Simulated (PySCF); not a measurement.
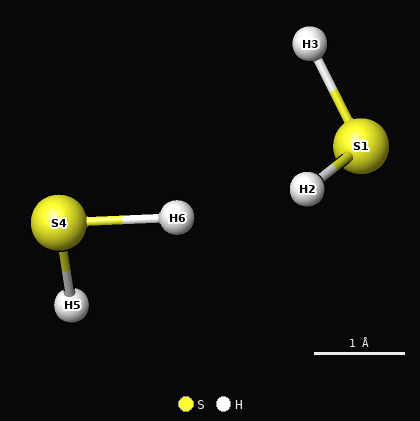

*The structure as given in the input (ball-and-stick view, seen at a tilt; atoms are numbered from 1 in the order of the input).*

Bond lengths as drawn: H–S 1.28 to 1.33 Å.

## Geometry relaxation of H4S2

The run: geometry relaxation of H4S2, SMILES S.S. Method and program: PBE0-D3(BJ)/def2-TZVPD geometry optimisation, gas phase (PySCF 2.14.0).

The input:
```
{"job": {"xc": "PBE0", "basis": "def2-TZVPD", "d3": "d3bj", "grid": 2, "kind": "geom", "shake": 0.01}, "charge": 0, "multiplicity": 1, "parts": [{"atoms": "0-2", "charge": 0, "multiplicity": 1}, {"atoms": "3-5", "charge": 0, "multiplicity": 1}]}
S     -0.159299     0.584726    -0.196183
H     -0.954517    -0.460432    -0.023807
H      0.886550    -0.038724     0.193409
S     -0.622587     0.845876     3.570348
H     -1.211865     1.994794     3.894672
H     -0.579593     1.188864     2.287749
```

The first line tells a small driver script what to run in PySCF; the rest is the geometry in Å.

Command:
```bash
OMP_NUM_THREADS=1 python <driver script> task.json out
```

Output:
```
step   0  E = -798.52695879  max force = 0.031124
step   1  E = -798.52999974  max force = 0.002749
step   2  E = -798.53004270  max force = 0.000623
step   3  E = -798.53005355  max force = 0.000507
step   4  E = -798.53007869  max force = 0.001243
step   5  E = -798.53008967  max force = 0.000820
step   6  E = -798.53010217  max force = 0.000219
optimisation converged
```

Trajectory as extended XYZ (Å, eV, eV/Å), 7 frames, from step=0 to step=6:
```
6
Properties=species:S:1:pos:R:3:forces:R:3 step=0 energy=-21729.02532
S    -0.1593    0.5847   -0.1962   -1.3515   1.4366  -0.8138
H    -0.9545   -0.4604   -0.0238   -0.2344  -0.4063   0.0896
H     0.8865   -0.0387    0.1934    1.6005  -1.0298   0.6211
S    -0.6226    0.8459    3.5703    0.0555  -0.2482   0.4273
H    -1.2119    1.9948    3.8947   -0.1298   0.2249   0.1688
H    -0.5796    1.1889    2.2877    0.0597   0.0228  -0.4930
6
Properties=species:S:1:pos:R:3:forces:R:3 step=1 energy=-21729.10807
S    -0.1368    0.7538   -0.3281   -0.0041  -0.1414   0.0759
H    -0.9208   -0.3280   -0.1590    0.0664   0.0922  -0.0268
H     0.9588    0.0873    0.0795   -0.0681   0.0467  -0.0341
S    -0.6669    0.7038    3.7045   -0.0307   0.0816  -0.0717
H    -1.2525    1.8667    4.0412    0.0401  -0.0709  -0.0477
H    -0.6074    1.0310    2.3953   -0.0036  -0.0081   0.1044
6
Properties=species:S:1:pos:R:3:forces:R:3 step=2 energy=-21729.10924
S    -0.1397    0.7520   -0.3204    0.0036  -0.0055   0.0320
H    -0.9191   -0.3287   -0.1588    0.0021  -0.0028  -0.0098
H     0.9564    0.0882    0.0809   -0.0105   0.0067  -0.0108
S    -0.6667    0.7042    3.7020   -0.0039   0.0018  -0.0069
H    -1.2514    1.8654    4.0321   -0.0010   0.0035  -0.0028
H    -0.6052    1.0334    2.3976    0.0097  -0.0036  -0.0017
6
Properties=species:S:1:pos:R:3:forces:R:3 step=3 energy=-21729.10954
S    -0.1426    0.7521   -0.3124   -0.0048   0.0261   0.0175
H    -0.9190   -0.3311   -0.1588   -0.0078  -0.0196  -0.0059
H     0.9551    0.0891    0.0825    0.0089  -0.0077  -0.0031
S    -0.6669    0.7053    3.6999    0.0003  -0.0123   0.0114
H    -1.2521    1.8669    4.0263   -0.0054   0.0127  -0.0009
H    -0.6003    1.0322    2.3958    0.0088   0.0008  -0.0189
6
Properties=species:S:1:pos:R:3:forces:R:3 step=4 energy=-21729.11022
S    -0.1540    0.7538   -0.2820   -0.0212   0.0639  -0.0102
H    -0.9185   -0.3408   -0.1593   -0.0173  -0.0349  -0.0002
H     0.9513    0.0919    0.0877    0.0391  -0.0284   0.0069
S    -0.6683    0.7095    3.6944    0.0053  -0.0261   0.0362
H    -1.2551    1.8746    4.0032   -0.0099   0.0227   0.0010
H    -0.5811    1.0256    2.3892    0.0040   0.0028  -0.0337
6
Properties=species:S:1:pos:R:3:forces:R:3 step=5 energy=-21729.11052
S    -0.1605    0.7557   -0.2658   -0.0151   0.0422  -0.0113
H    -0.9181   -0.3462   -0.1606   -0.0104  -0.0209  -0.0003
H     0.9503    0.0933    0.0883    0.0284  -0.0197   0.0021
S    -0.6701    0.7125    3.6951    0.0038  -0.0160   0.0280
H    -1.2573    1.8816    3.9888   -0.0066   0.0165  -0.0008
H    -0.5699    1.0177    2.3875   -0.0001  -0.0020  -0.0177
6
Properties=species:S:1:pos:R:3:forces:R:3 step=6 energy=-21729.11086
S    -0.1666    0.7584   -0.2514    0.0009  -0.0048  -0.0032
H    -0.9171   -0.3512   -0.1638    0.0032   0.0058  -0.0020
H     0.9507    0.0945    0.0844    0.0005   0.0009  -0.0079
S    -0.6739    0.7170    3.7023    0.0000   0.0046   0.0055
H    -1.2600    1.8932    3.9717    0.0004   0.0026  -0.0036
H    -0.5588    1.0026    2.3901   -0.0051  -0.0090   0.0112
```

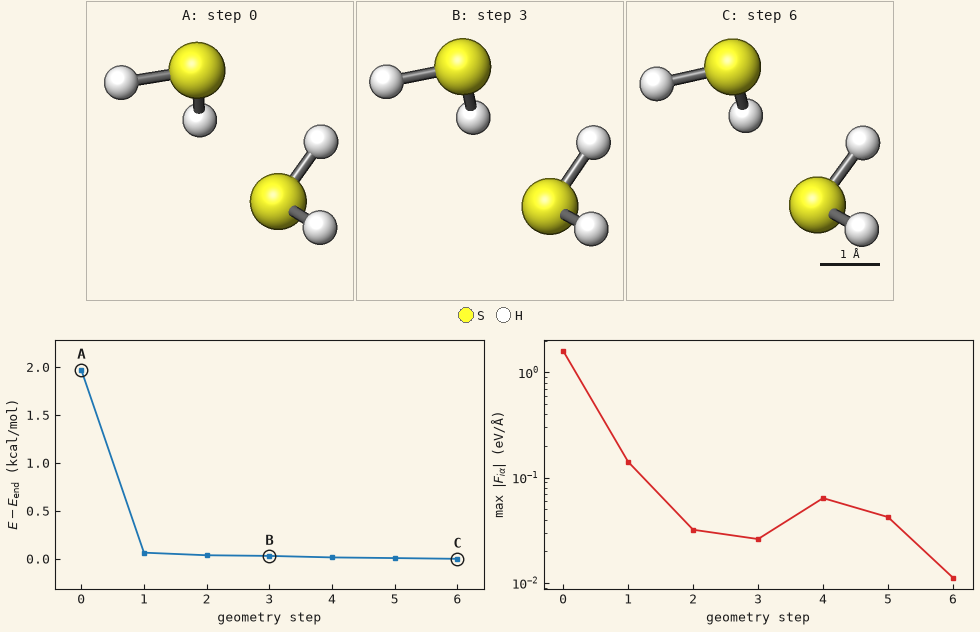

*Frames of the relaxation (ball-and-stick view, seen at a tilt) above the curves, on which the letters mark them (steps are counted from 0).*

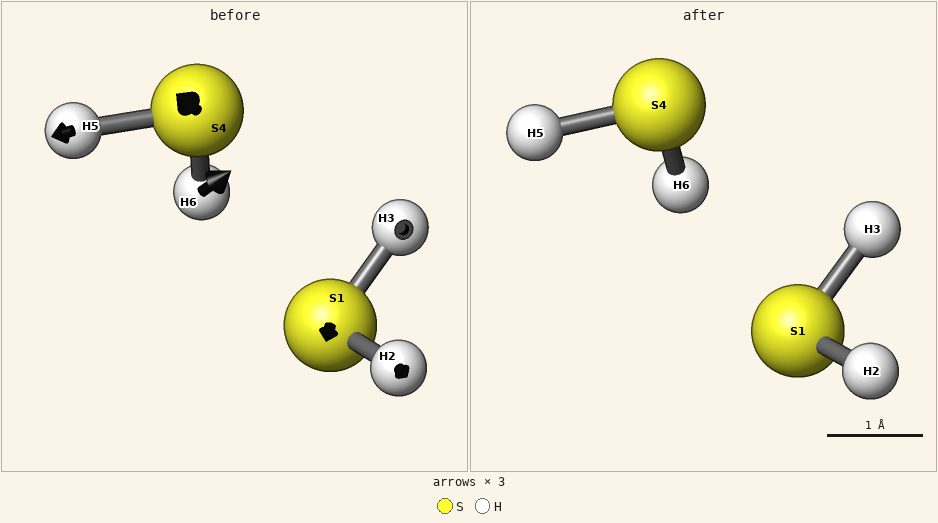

*Before (left) and after (right) the relaxation, at one scale (ball-and-stick view, seen at a tilt). The black arrows give the displacements, magnified 3 times.*

The atom that moves furthest after the best rigid fit is H6 (0.15 Å). By element the largest moves are H 0.15 Å, S 0.13 Å. Among the contacts that change: S1–H3 1.278 → 1.342 Å, S4–H6 1.328 → 1.348 Å, S1–H2 1.325 → 1.342 Å, S4–H5 1.331 → 1.341 Å. The energy falls by 1.97 kcal/mol in 6 geometry steps. The largest force component goes from 1.6 to 0.011 eV/Å. (Atoms are counted from 1 in the order of the input.)

Results in brief:

```tsv
quantity	value
outcome	converged
total energy	−798.530102 hartree
dipole moment	0.91 D
point group	C1
hardware	1 CPU thread, shared host
wall time	37 s
peak memory	0.49 GiB
```

Hardware used: one thread of Arm Neoverse N1. The machine was shared with other jobs.
